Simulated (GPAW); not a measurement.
# Deformation density of MnBr₂

MnBr₂ (space group P3̄m1, No. 164), with a = 3.899 Å and c = 7.205 Å. Plotted is the PBE density from GPAW (a 450 eV cutoff and 6 × 6 × 3 k-points) minus the superposed densities of free spherical atoms, in a plane that holds the shortest Br–Mn distance. The cell and the atoms were relaxed with PBE first. The run is spin-polarised and started ferromagnetic. Red marks more electrons than in the free atoms, blue fewer; grey discs hide the 0.65 Å about each nucleus in or near the plane.

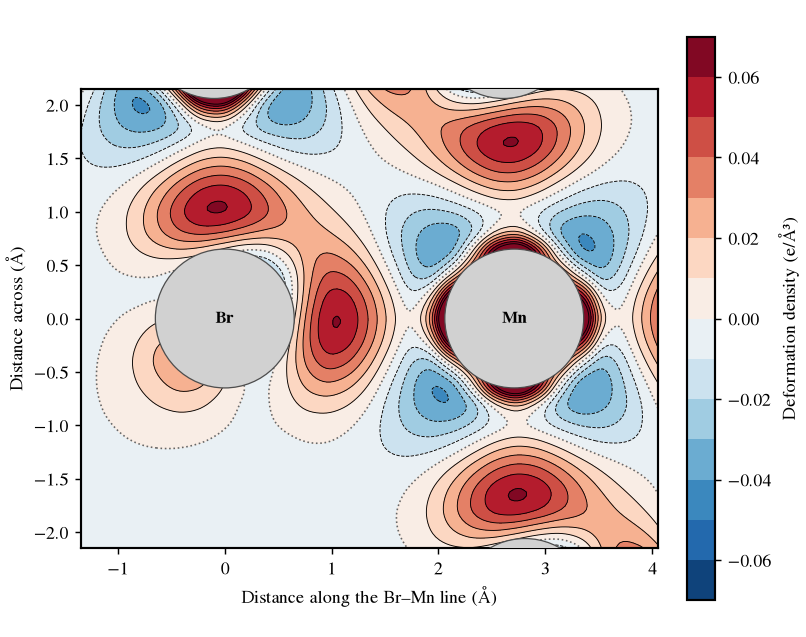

Br and Mn are 2.71 Å apart. Halfway between them the deformation density is 0.041 e/Å³. Counted over the region closer to an atom than to any other, the charges are Br −0.10 e and Mn +0.21 e (positive where electrons were lost). Charges counted in this way are much smaller than oxidation numbers. In the whole cell, more than half an ångström from the nuclei, the deformation density runs from −0.060 to 0.225 e/Å³. Whether MnBr₂ takes this structure at room conditions isn't tested here.

Values given without a source come from calculations.

Cost of the run (GPAW, SCF and density, PBE, spin-polarised, MnBr2, 3 atoms, k-mesh 6×6×3, cutoff 450 eV): 39 s of wall time on 1 thread of Intel Xeon at 2.80GHz (Skylake/Cascade Lake), shared host.
